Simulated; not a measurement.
**Slab bands of 1T-PtSe2, single**

Wanted: the bands of 1T-PtSe2, single, and its levels against the vacuum.

Program: an electronic-structure code. Level of theory: plane-wave DFT, PBE-D3(BJ), built-in PAW, in the first sound run; inputs show where later runs differ. Results are calculated unless marked as measured.

### Step 1. Starting point

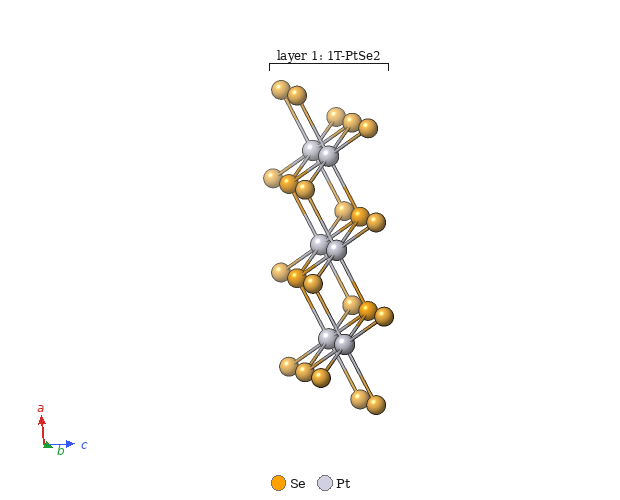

Start, viewed from the side, with the c axis across the page; selenium orange, platinum light grey. 2×1×1 cells are drawn. Some periodic images of atoms are drawn too.

The cell holds 3 atoms: 2 Se and 1 Pt. Cell: a = 3.750 Å, b = 3.750 Å, c = 20.268 Å, α = 90.0°, β = 90.0°, γ = 120.0°. Vacuum lies along c.

### Step 2. Relaxing the slab

The structure is relaxed first, because levels and dipoles at a surface follow the positions of the outer atoms.

input.yaml

```yaml
crystal:
  lattice:
    - [3.75, 0.0, 0.0]
    - [-1.875, 3.2475952642, 0.0]
    - [0.0, 0.0, 20.2677177955]
  atoms:
    - { symbol: Se, position: [0.6666666667, 0.3333333333, 0.4440559164] }
    - { symbol: Pt, position: [0.0, 0.0, 0.5] }
    - { symbol: Se, position: [0.3333333333, 0.6666666667, 0.5559440836] }
kpoints:
  mp_grid: { grid: [12, 12, 1] }
hamiltonian:
  xc: pbe
  dispersion: d3bj
scf:
  occupations: { method: fermi_dirac, width: 0.1 }
  convergence: { dr2_threshold: 1.0e-08 }
efield:
  axis: 3
  dipole_correction: true
  ramp_position: 0.97
  ramp_width: 0.06
relax:
  f_tol: 0.01
  max_steps: 60
output:
  write_potential: true
  write_density: true
  volumetric_format: npy
```

Started as:

```bash
$ dft run input.yaml --threads 2 --pin off --max-ram 3072MiB --backend cpu --events-out ev --progress --plain --runs-dir out
```

Numbers of over 12 decimals in the logs are rounded to 6 here.

What it wrote:

```text
Engine: dft, aarch64-unknown-linux-gnu
Pseudopotentials: kind: paw
Pseudopotential: Se, paw, valence charge 16, recommended cutoff 420 eV (normal), Se.paw
Pseudopotential: Pt, paw, valence charge 18, recommended cutoff 420 eV (normal), Pt.paw
Functional definition: PBE
  parameter kappa = 0.804
  parameter beta = 0.066725
  exchange = pbe_x(kappa = kappa, mu = beta*pi^2/3)
  correlation = pbe_c(beta = beta)
Crystal: 3 atoms, lattice volume = 246.830 Å³
Basis set: ecut = 420 eV, 4879 PW (Γ), exchange–correlation on 54×54×288 points (8 copies of the dense FFT grid, shifted against one another)
Bands: 30, of which v1, the nominal top of the filled ones, is band 25 counted from 1 (24 counted from 0)
Symmetry: 6 space group operations
k-points: 19 of 144 (time reversal used)
Non-local potential: Se, projectors of the file, l = 0: 2, l = 1: 2, l = 2: 3, l = 3: 1
Non-local potential: Pt, projectors of the file, l = 0: 3, l = 1: 2, l = 2: 2, l = 3: 1
PAW form: soft (Blöchl's): semilocal exchange-correlation on the pseudo side does not see the compensation charge
PAW one-centre angular grid: Se, 590 points (default); XC on 64 Gauss nodes
PAW one-centre angular grid: Pt, 590 points (default); XC on 64 Gauss nodes
Initial density: superposition of atomic densities (neutral atoms: chi_scale 0, normalization atom), corrected by the library's trained network
Initial wavefunctions: pseudopotential atomic-orbital guess
Functional: x = pbe(κ = 0.804, μ = 0.219515), c = pbe(β = 0.066725)
SCF iter   1: F=—  HF=-23462.897650 eV  |F-HF|=—  |Δ(HF+E_count)|=         —  Δρ=1.83e-3  dr2=8.39e-3  ethr=1.77e-3  p=-0.000 e·Å  D=-3.04e-15 V/Å  ΔV_dip=0.00 eV  dr2_dipole=8.29e-9  V_vac-E_F(+/−)=4.88/4.88 eV  ⟨swp⟩=7.8  Hψ=2656  notcnv=0
efield: sawtooth ramp at fractional position 0.9700 (set: `efield.ramp_position`, or a place that a band, a saddle search or an elastic batch's reference lends), width 0.0600; the density the first Hamiltonian is built on has a dipole p = -0.000 e·Å; the dipole correction subtracts the counter field D = -3.04e-15 V/Å, which shifts the + side's vacuum level by +0.00 eV against the − side's; the planar-averaged density in the ramp window peaks in size at 5.0e-6 e/Å³
preconditioner: auto → Resta (q_TF=auto, 2.091 Å⁻¹)  ε∞=2.3  [insulator: Δε(μ)=1.152 eV  Ē_g=9.908 eV  σ=0.100 eV  W_gap=0.99  n_scr=42 (ndim 8)  ℏωp=11.1 eV  f_vac=0.725  D(μ)=0.01/eV (n_scr^D=0)  ε∞_Penn≈2.3  vacuum switching on, ρ_ref=7.1e-3 e/Å³]
SCF iter   2: F=—  HF=-23462.894473 eV  |F-HF|=—  |Δ(HF+E_count)|=   3.18e-3  Δρ=8.02e-4  dr2=1.52e-3  ethr=1.68e-5  p=0.000 e·Å  D=2.73e-5 V/Å  ΔV_dip=-0.00 eV  dr2_dipole=2.69e-8  V_vac-E_F(+/−)=4.86/4.86 eV  ⟨swp⟩=2.1  Hψ=963  notcnv=0
SCF iter   3: F=—  HF=-23462.894451 eV  |F-HF|=—  |Δ(HF+E_count)|=   2.18e-5  Δρ=3.83e-4  dr2=6.03e-4  ethr=3.03e-6  p=-0.000 e·Å  D=-7.37e-5 V/Å  ΔV_dip=0.00 eV  dr2_dipole=3.74e-7  V_vac-E_F(+/−)=4.83/4.83 eV  ⟨swp⟩=2.0  Hψ=781  notcnv=0
SCF iter   4: F=—  HF=-23462.894351 eV  |F-HF|=—  |Δ(HF+E_count)|=   9.95e-5  Δρ=1.21e-4  dr2=3.35e-5  ethr=1.21e-6  p=0.000 e·Å  D=3.96e-5 V/Å  ΔV_dip=-0.00 eV  dr2_dipole=1.30e-7  V_vac-E_F(+/−)=4.84/4.84 eV  ⟨swp⟩=2.0  Hψ=731  notcnv=0
SCF iter   5: F=—  HF=-23462.894330 eV  |F-HF|=—  |Δ(HF+E_count)|=   2.14e-5  Δρ=2.96e-5  dr2=3.73e-6  ethr=6.69e-8  p=-0.000 e·Å  D=-7.69e-5 V/Å  ΔV_dip=0.00 eV  dr2_dipole=4.65e-7  V_vac-E_F(+/−)=4.84/4.84 eV  ⟨swp⟩=2.3  Hψ=929  notcnv=0
SCF iter   6: F=—  HF=-23462.894424 eV  |F-HF|=—  |Δ(HF+E_count)|=   9.37e-5  Δρ=1.89e-5  dr2=4.23e-6  ethr=7.46e-9  p=0.000 e·Å  D=1.04e-4 V/Å  ΔV_dip=-0.00 eV  dr2_dipole=8.19e-7  V_vac-E_F(+/−)=4.83/4.84 eV  ⟨swp⟩=2.1  Hψ=738  notcnv=0
SCF iter   7: F=—  HF=-23462.894423 eV  |F-HF|=—  |Δ(HF+E_count)|=   3.31e-7  Δρ=8.39e-6  dr2=4.88e-7  ethr=7.46e-9  p=0.000 e·Å  D=3.36e-5 V/Å  ΔV_dip=-0.00 eV  dr2_dipole=8.22e-8  V_vac-E_F(+/−)=4.83/4.84 eV  ⟨swp⟩=1.9  Hψ=606  notcnv=0
SCF iter   8: F=—  HF=-23462.894423 eV  |F-HF|=—  |Δ(HF+E_count)|=   2.86e-8  Δρ=2.67e-6  dr2=5.14e-8  ethr=9.76e-10  p=0.000 e·Å  D=1.06e-5 V/Å  ΔV_dip=-0.00 eV  dr2_dipole=8.62e-9  V_vac-E_F(+/−)=4.83/4.83 eV  ⟨swp⟩=2.1  Hψ=729  notcnv=0
SCF iter   9: F=-23462.894423 eV  HF=-23462.894423 eV  |F-HF|=2.15e-10  |Δ(HF+E_count)|=   6.94e-9  Δρ=5.56e-7  dr2=1.73e-9  ethr=2.00e-11  p=0.000 e·Å  D=1.50e-6 V/Å  ΔV_dip=-0.00 eV  dr2_dipole=2.46e-10  V_vac-E_F(+/−)=4.83/4.83 eV  ⟨swp⟩=9.8  Hψ=3694  notcnv=0
SCF 1 converged in 9 iterations: F = -23462.894423 eV  dr2 = 1.73e-9
  greatest PAW one-centre occupation: 1.000 electrons in one spin orbital (limit 2), on the Pt atom at site 1 (counted from 0), in its partial waves of l = 0
relax step   1: F+E_penalty+E_count = -23462.89442339 eV  Δ(F+E_penalty+E_count) = +0.000e0 eV  max|allowed force component| = 2.133e0 eV/Å  Δτ_max = 0.0000 Å  (9 SCF iters, accepted)
Initial density: handed on by an earlier stage of this run
Initial wavefunctions: those handed on with the density
iter 1 solved again at ethr=1.17e-4 eV; its pass at ethr=3.10e-3 eV (dr2=5.86e-2 eV) is discarded
SCF iter   1: F=—  HF=-23463.237976 eV  |F-HF|=—  |Δ(HF+E_count)|=         —  Δρ=6.64e-3  dr2=5.95e-2  ethr=1.17e-4  p=0.000 e·Å  D=1.50e-6 V/Å  ΔV_dip=-0.00 eV  dr2_dipole=5.35e-10  V_vac-E_F(+/−)=5.10/5.10 eV  ⟨swp⟩=1.1  Hψ=2611  notcnv=0
efield: sawtooth ramp at fractional position 0.9700 (set: `efield.ramp_position`, or a place that a band, a saddle search or an elastic batch's reference lends), width 0.0600; the density the first Hamiltonian is built on has a dipole p = 0.000 e·Å; the dipole correction subtracts the counter field D = 1.50e-6 V/Å, which shifts the + side's vacuum level by -0.00 eV against the − side's; the planar-averaged density in the ramp window peaks in size at 1.3e-5 e/Å³
preconditioner: auto → Resta (q_TF=auto, 2.091 Å⁻¹)  ε∞=2.4  [insulator: Δε(μ)=1.351 eV  Ē_g=9.247 eV  σ=0.100 eV  W_gap=1.00  n_scr=42 (ndim 8)  ℏωp=11.1 eV  f_vac=0.704  D(μ)=0.01/eV (n_scr^D=0)  ε∞_Penn≈2.4  vacuum switching on, ρ_ref=6.2e-3 e/Å³]
SCF iter   2: F=—  HF=-23463.230279 eV  |F-HF|=—  |Δ(HF+E_count)|=   7.70e-3  Δρ=3.55e-3  dr2=1.75e-2  ethr=1.17e-4  p=-0.000 e·Å  D=-4.37e-6 V/Å  ΔV_dip=0.00 eV  dr2_dipole=2.33e-9  V_vac-E_F(+/−)=5.01/5.01 eV  ⟨swp⟩=2.4  Hψ=875  notcnv=0
SCF iter   3: F=—  HF=-23463.230531 eV  |F-HF|=—  |Δ(HF+E_count)|=   2.52e-4  Δρ=1.80e-3  dr2=9.41e-3  ethr=3.49e-5  p=0.000 e·Å  D=1.06e-5 V/Å  ΔV_dip=-0.00 eV  dr2_dipole=1.62e-8  V_vac-E_F(+/−)=5.03/5.03 eV  ⟨swp⟩=2.0  Hψ=737  notcnv=0
SCF iter   4: F=—  HF=-23463.229496 eV  |F-HF|=—  |Δ(HF+E_count)|=   1.03e-3  Δρ=3.68e-4  dr2=3.05e-4  ethr=1.88e-5  p=-0.000 e·Å  D=-1.82e-5 V/Å  ΔV_dip=0.00 eV  dr2_dipole=4.59e-8  V_vac-E_F(+/−)=4.99/4.99 eV  ⟨swp⟩=2.0  Hψ=729  notcnv=0
SCF iter   5: F=—  HF=-23463.229531 eV  |F-HF|=—  |Δ(HF+E_count)|=   3.45e-5  Δρ=8.13e-5  dr2=2.00e-5  ethr=6.09e-7  p=0.000 e·Å  D=6.70e-5 V/Å  ΔV_dip=-0.00 eV  dr2_dipole=6.24e-7  V_vac-E_F(+/−)=4.98/4.98 eV  ⟨swp⟩=2.0  Hψ=794  notcnv=0
SCF iter   6: F=—  HF=-23463.229552 eV  |F-HF|=—  |Δ(HF+E_count)|=   2.08e-5  Δρ=5.24e-5  dr2=4.72e-5  ethr=4.00e-8  p=-0.000 e·Å  D=-2.75e-4 V/Å  ΔV_dip=0.01 eV  dr2_dipole=1.05e-5  V_vac-E_F(+/−)=4.98/4.98 eV  ⟨swp⟩=2.3  Hψ=972  notcnv=0
SCF iter   7: F=—  HF=-23463.229550 eV  |F-HF|=—  |Δ(HF+E_count)|=   1.42e-6  Δρ=2.95e-5  dr2=1.36e-5  ethr=4.00e-8  p=0.000 e·Å  D=1.48e-4 V/Å  ΔV_dip=-0.00 eV  dr2_dipole=2.98e-6  V_vac-E_F(+/−)=4.98/4.98 eV  ⟨swp⟩=2.0  Hψ=697  notcnv=0
SCF iter   8: F=—  HF=-23463.229541 eV  |F-HF|=—  |Δ(HF+E_count)|=   9.22e-6  Δρ=9.92e-6  dr2=1.18e-6  ethr=2.72e-8  p=0.000 e·Å  D=4.04e-5 V/Å  ΔV_dip=-0.00 eV  dr2_dipole=2.43e-7  V_vac-E_F(+/−)=4.98/4.98 eV  ⟨swp⟩=1.1  Hψ=572  notcnv=0
SCF iter   9: F=—  HF=-23463.229633 eV  |F-HF|=—  |Δ(HF+E_count)|=   9.19e-5  Δρ=1.82e-6  dr2=1.60e-8  ethr=2.35e-9  p=0.000 e·Å  D=2.96e-6 V/Å  ΔV_dip=-0.00 eV  dr2_dipole=1.84e-9  V_vac-E_F(+/−)=4.98/4.98 eV  ⟨swp⟩=2.1  Hψ=675  notcnv=0
SCF iter  10: F=-23463.229633 eV  HF=-23463.229633 eV  |F-HF|=9.20e-10  |Δ(HF+E_count)|=   1.03e-8  Δρ=3.31e-7  dr2=2.25e-10  ethr=2.00e-11  p=0.000 e·Å  D=2.51e-7 V/Å  ΔV_dip=-0.00 eV  dr2_dipole=3.82e-13  V_vac-E_F(+/−)=4.98/4.98 eV  ⟨swp⟩=9.0  Hψ=3526  notcnv=0
SCF 2 converged in 10 iterations: F = -23463.229633 eV  dr2 = 2.25e-10
relax step   2: F+E_penalty+E_count = -23463.22963304 eV  Δ(F+E_penalty+E_count) = -3.352e-1 eV  max|allowed force component| = 3.136e-1 eV/Å  Δτ_max = 0.1950 Å  (10 SCF iters, accepted)
SCF iter   1: F=—  HF=-23463.238662 eV  |F-HF|=—  |Δ(HF+E_count)|=         —  Δρ=9.78e-4  dr2=1.43e-3  ethr=2.62e-5  p=0.000 e·Å  D=2.51e-7 V/Å  ΔV_dip=-0.00 eV  dr2_dipole=6.59e-14  V_vac-E_F(+/−)=4.95/4.95 eV  ⟨swp⟩=4.1  Hψ=1675  notcnv=0
efield: sawtooth ramp at fractional position 0.9700 (set: `efield.ramp_position`, or a place that a band, a saddle search or an elastic batch's reference lends), width 0.0600; the density the first Hamiltonian is built on has a dipole p = 0.000 e·Å; the dipole correction subtracts the counter field D = 2.51e-7 V/Å, which shifts the + side's vacuum level by -0.00 eV against the − side's; the planar-averaged density in the ramp window peaks in size at 6.7e-6 e/Å³
preconditioner: auto → Resta (q_TF=auto, 2.091 Å⁻¹)  ε∞=2.4  [insulator: Δε(μ)=1.417 eV  Ē_g=9.306 eV  σ=0.100 eV  W_gap=1.00  n_scr=42 (ndim 8)  ℏωp=11.1 eV  f_vac=0.710  D(μ)=0.01/eV (n_scr^D=0)  ε∞_Penn≈2.4  vacuum switching on, ρ_ref=6.3e-3 e/Å³]
SCF iter   2: F=—  HF=-23463.238486 eV  |F-HF|=—  |Δ(HF+E_count)|=   1.76e-4  Δρ=5.32e-4  dr2=4.59e-4  ethr=2.85e-6  p=0.000 e·Å  D=3.07e-7 V/Å  ΔV_dip=-0.00 eV  dr2_dipole=1.71e-11  V_vac-E_F(+/−)=4.97/4.97 eV  ⟨swp⟩=2.2  Hψ=873  notcnv=0
SCF iter   3: F=—  HF=-23463.238478 eV  |F-HF|=—  |Δ(HF+E_count)|=   7.76e-6  Δρ=2.87e-4  dr2=2.14e-4  ethr=9.18e-7  p=-0.000 e·Å  D=-8.68e-7 V/Å  ΔV_dip=0.00 eV  dr2_dipole=8.18e-11  V_vac-E_F(+/−)=4.96/4.96 eV  ⟨swp⟩=2.0  Hψ=739  notcnv=0
SCF iter   4: F=—  HF=-23463.238457 eV  |F-HF|=—  |Δ(HF+E_count)|=   2.14e-5  Δρ=5.59e-5  dr2=6.28e-6  ethr=4.27e-7  p=0.000 e·Å  D=1.26e-6 V/Å  ΔV_dip=-0.00 eV  dr2_dipole=2.05e-10  V_vac-E_F(+/−)=4.97/4.97 eV  ⟨swp⟩=2.0  Hψ=706  notcnv=0
SCF iter   5: F=—  HF=-23463.238534 eV  |F-HF|=—  |Δ(HF+E_count)|=   7.72e-5  Δρ=1.40e-5  dr2=4.60e-7  ethr=1.26e-8  p=-0.000 e·Å  D=-4.16e-6 V/Å  ΔV_dip=0.00 eV  dr2_dipole=2.18e-9  V_vac-E_F(+/−)=4.97/4.97 eV  ⟨swp⟩=2.0  Hψ=770  notcnv=0
SCF iter   6: F=—  HF=-23463.238535 eV  |F-HF|=—  |Δ(HF+E_count)|=   3.97e-7  Δρ=4.72e-6  dr2=3.81e-7  ethr=9.21e-10  p=0.000 e·Å  D=2.57e-5 V/Å  ΔV_dip=-0.00 eV  dr2_dipole=8.33e-8  V_vac-E_F(+/−)=4.97/4.97 eV  ⟨swp⟩=2.0  Hψ=775  notcnv=0
SCF iter   7: F=—  HF=-23463.238534 eV  |F-HF|=—  |Δ(HF+E_count)|=   2.31e-8  Δρ=2.91e-6  dr2=9.38e-8  ethr=7.62e-10  p=-0.000 e·Å  D=-1.24e-5 V/Å  ΔV_dip=0.00 eV  dr2_dipole=1.91e-8  V_vac-E_F(+/−)=4.97/4.97 eV  ⟨swp⟩=1.9  Hψ=625  notcnv=0
SCF iter   8: F=-23463.238534 eV  HF=-23463.238534 eV  |F-HF|=2.14e-9  |Δ(HF+E_count)|=   1.21e-8  Δρ=9.67e-7  dr2=7.20e-9  ethr=2.00e-11  p=-0.000 e·Å  D=-3.34e-6 V/Å  ΔV_dip=0.00 eV  dr2_dipole=1.32e-9  V_vac-E_F(+/−)=4.97/4.97 eV  ⟨swp⟩=8.0  Hψ=3548  notcnv=0
SCF 3 converged in 8 iterations: F = -23463.238534 eV  dr2 = 7.20e-9
relax step   3: F+E_penalty+E_count = -23463.23853450 eV  Δ(F+E_penalty+E_count) = -8.901e-3 eV  max|allowed force component| = 8.345e-3 eV/Å  Δτ_max = 0.0289 Å  (8 SCF iters, accepted)
NSCF: frozen V_eff on 19 k-points
the band table was solved once a step of the walk had ended and its energy, with any forces and stress, was formed, with the checks that follow a solve (2996 applications of the Hamiltonian). They found nothing against the state; the energy, forces and stress were not computed again (output.eigenvalues in the input reference)
SCF converged after 8 iterations
Free energy (F): -23463.238534 eV
Harris-Foulkes:  -23463.238534 eV  (|F-HF|=2.14e-9)
Internal energy: -23463.238015 eV  (E = F + TS)
E sigma→0 (E₀):  -23463.238275 eV
Entropy (-TS):   -0.000520 eV (-0.173 meV/atom)
Fermi energy:    -0.563093 eV
Dipole field:    D = 0.000041 V/Å  (p = 0.000055 e·Å, saw-weighted, corrected)
Work function:   Φ+ = 4.9707 eV   Φ− = 4.9716 eV
Levels:          The Fermi level and band energies are counted from a zero that moves with the ramp; work functions are not
--- Per-component energies (eV) ---
  E_band       = -1626.755994
  E_kinetic    = 872.557143
  E_local      = -47250.817541  (includes V_loc(G=0)·N_el)
  E_nonlocal   = -990.887354
  E_hartree    = 23046.821600
  E_xc         = -469.473230
  E_vxc        = -498.199160  (∫ρ·V_xc dr)
  E_paw        = -13277.738533  (= ΣΔE_a)
  E_vpaw       = 146.943561  (= ΣTr[D̂ρ^β])
  E_aug_tail   = -0.001006  (compensation charges beyond the density's cutoff)
  E_efield     = 0.000000  (sawtooth field / dipole correction)
  E_vefield    = 0.000000  (∫n·V_field dr)
  E_ewald      = 14607.180085
  E_disp       = -0.879179  (pairwise vdW)
  E_smearing   = -0.000520  (= −TS)
  E_closure    = 0.000000  (closes the sum)
  Σ components = -23463.238534   (vs F -23463.238534, Δ=0.00e0)
--- Forces (eV/Å), atoms counted from 1 ---
  atom   1  Se    -0.00000000     0.00000000    -0.00834413
  atom   2  Pt     0.00000000    -0.00000000     0.00001360
  atom   3  Se     0.00000000    -0.00000000     0.00833323
  max |Σ_I F_I| component: 2.71e-6 eV/Å
--- Band table (eV; the first three rows and the last of 19) ---
  k-point 0: bands = [... 21 lower, -2.4949, -1.8635, -1.3399, -1.3399, 1.6447, 1.6447, 3.2067, 3.9571, ... 1 higher]
  k-point 1: bands = [... 21 lower, -2.7558, -1.7341, -1.3702, -1.3382, 1.1618, 1.5342, 3.4681, 4.0978, ... 1 higher]
  k-point 2: bands = [... 21 lower, -3.2198, -1.5132, -1.4505, -1.4137, 0.3475, 1.3356, 4.0217, 4.3779, ... 1 higher]
  k-point 18: bands = [... 21 lower, -3.7979, -3.4769, -2.2699, -2.2699, 0.5047, 0.5047, 4.8171, 6.8705, ... 1 higher]
--- Relaxed structure (3 steps of the walk, 3 accepted, 0 SCFs on fresh bases) ---
  F+E_penalty+E_count = -23463.23853450 eV   max|allowed force component| = 8.345e-3 eV/Å
  atoms:
    - { symbol: Se, position: [0.666667, 0.333333, 0.435861] }
    - { symbol: Pt, position: [0, 0, 0.500000] }
    - { symbol: Se, position: [0.333333, 0.666667, 0.564139] }
```

Run time: 15 s. Hardware: 2 threads of Arm Neoverse V2, shared host; peak memory 0.49 GiB; 28 s of CPU time.

Step by step:

```csv
step,energy less that of the first step (eV),largest force component (eV/Å)
1,0.0000,2.1332
2,-0.3352,0.3136
3,-0.3441,0.0083
```

Forces are held to the 6 operations that the run works with; a distortion that breaks them can't arise in this run.

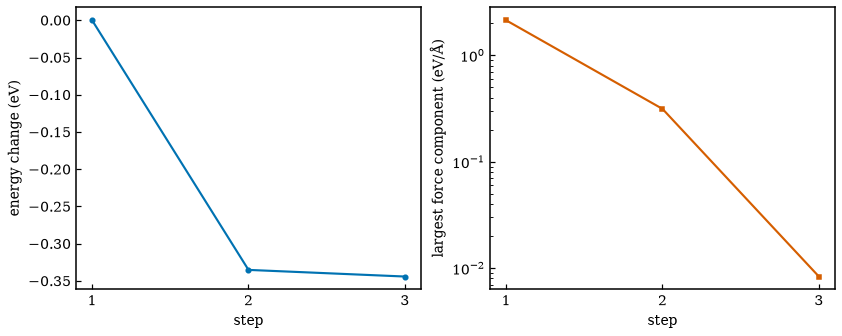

Energy and largest force along the relaxation.

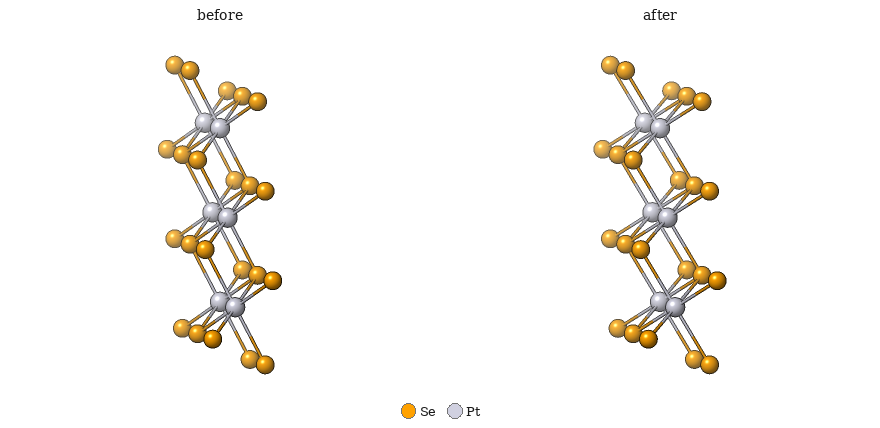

The structure before and after the relaxation, drawn at the same scale.

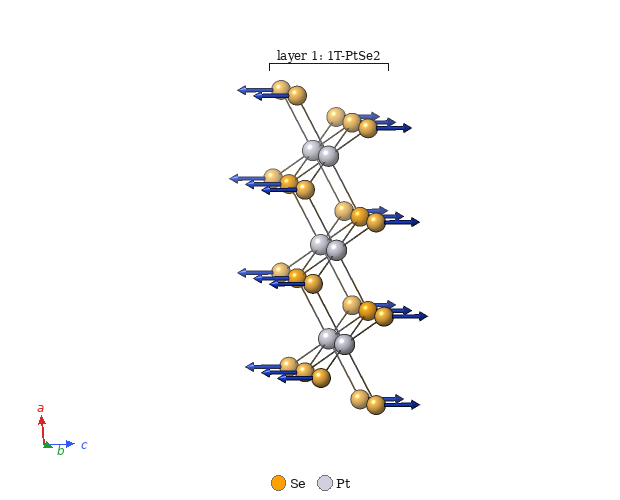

Displacements in the relaxation, exaggerated; the longest in the cell stands for 0.17 Å. 2×1×1 cells are drawn. Some periodic images of atoms are drawn too.

The atoms that moved most (Å):

```csv
atom,dx,dy,dz,length
Se1,0.000,0.000,-0.166,0.166
Se3,0.000,0.000,0.166,0.166
```

The relaxed structure:

```cif
data_structure
_symmetry_space_group_name_H-M 'P 1'
_symmetry_Int_Tables_number 1
_cell_length_a 3.7500
_cell_length_b 3.7500
_cell_length_c 20.2677
_cell_angle_alpha 90.000
_cell_angle_beta 90.000
_cell_angle_gamma 120.000
_cell_volume 246.83
loop_
_atom_site_label
_atom_site_type_symbol
_atom_site_fract_x
_atom_site_fract_y
_atom_site_fract_z
_atom_site_occupancy
Se1 Se 0.66667 0.33333 0.43586 1
Pt2 Pt 0.00000 0.00000 0.50000 1
Se3 Se 0.33333 0.66667 0.56414 1
```

This step gave:

```
energy at zero smearing : -23463.2383 eV
```

The relaxation took 3 steps and lowered the energy by 0.34 eV; the largest force on the free atoms ends at 0.0083 eV/Å.

The gap is 1.41 eV.

[end of part 1 of 3]

[Logs are printed without paths, hosts, clocks, repeated set-up lines and the standing remarks that a program may print on its own settings, such as how far it seeks lower states.]

[Hosts, paths, dates, database ids (printed as entryN), source tags and the programs' standing remarks are cut or masked in the printed files.]

[Maps of the electrostatic potential energy from the program leave out the sawtooth potential of an applied field or a dipole correction, so their vacuum need not be flat; planar profiles and work functions include it.]
